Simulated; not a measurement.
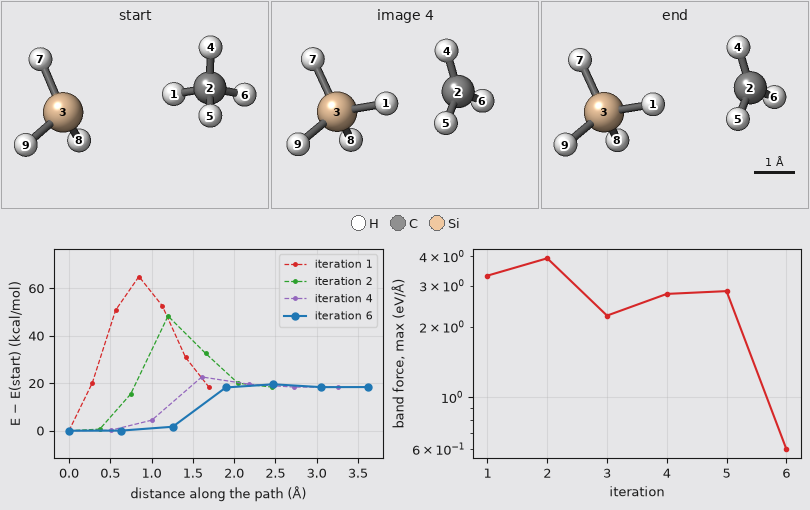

A search for the minimum-energy path of CH7Si (multiplicity 2), made up of CH4 and SiH3 by the nudged elastic band. Images are numbered from 0 (start) to 6 (end). The plot follows the band through its iterations. A ball-and-stick model, seen at a tilt.

Theory: UKS PBE0-D4/def2-SVP.

Input
```yaml
crystal:
  periodic: [false, false, false]
  atoms:
    - {symbol: H, position_ang: [-0.440840, -0.206122, 0.920072]}
    - {symbol: C, position_ang: [-0.893643, -0.420057, 1.888731]}
    - {symbol: Si, position_ang: [0.973989, 0.459945, -2.062735]}
    - {symbol: H, position_ang: [-1.033313, 0.510901, 2.437682]}
    - {symbol: H, position_ang: [-1.859362, -0.902388, 1.739473]}
    - {symbol: H, position_ang: [-0.240480, -1.082306, 2.456483]}
    - {symbol: H, position_ang: [1.509587, 1.844898, -2.010754]}
    - {symbol: H, position_ang: [2.061701, -0.531813, -2.265130]}
    - {symbol: H, position_ang: [-0.077742, 0.327041, -3.103823]}
basis:
  gaussian: {orbitals: def2-SVP}
magnetization: {spin_polarized: true, initial_magnetization: 1}
hamiltonian: {xc: pbe0, dispersion: d4}
neb:
  images: 5
  climbing: true
  max_iterations: 30
  initial_path: idpp
  f_tol: 2.0
  final_atoms:
    - {symbol: H, position_ang: [0.208764, 0.087740, -0.434971]}
    - {symbol: C, position_ang: [-1.037601, -0.483869, 2.192626]}
    - {symbol: Si, position_ang: [0.828675, 0.386447, -1.751135]}
    - {symbol: H, position_ang: [-1.022529, 0.570099, 2.428356]}
    - {symbol: H, position_ang: [-1.892106, -0.912690, 1.690021]}
    - {symbol: H, position_ang: [-0.195521, -1.107828, 2.453843]}
    - {symbol: H, position_ang: [1.373106, 1.768236, -1.743585]}
    - {symbol: H, position_ang: [1.930347, -0.574579, -2.012973]}
    - {symbol: H, position_ang: [-0.193234, 0.266542, -2.822181]}
```

Launched with:
```bash
dft run in.yaml --threads 2 --pin off --events-out ev --progress --plain --max-ram 4352MiB
```

Did the band converge, and can the barrier be trusted?

Answer. The result isn't final. The run hit its time limit after 6 iterations, unconverged. The largest component of the band force went from 3.3 to 0.6 eV/Å. The barrier read from it is provisional: over the last two iterations the highest image moved from 22.7 kcal/mol to 19.6 kcal/mol. The largest force component is 0.27 eV/Å at the start and 0.37 eV/Å at the end; an end with forces this large is no minimum, and the barrier measured from it can be far off. The settings are unsound (tolerance too loose), so the numbers of this run aren't to be trusted. The first iteration put the highest image at 65.0 kcal/mol. The highest point, image 4, lies 19.6 kcal/mol above the start and 1.2 kcal/mol above the end; the end is at +18.4 kcal/mol relative to the start.

Limits of the set-up: the start holds two separate molecules, 3.4 Å apart at their closest, whose relative position is a soft coordinate.

The run took 2.5 min on 2 threads of Intel Xeon Platinum 8259CL @ 2.50GHz, with other jobs on the host.
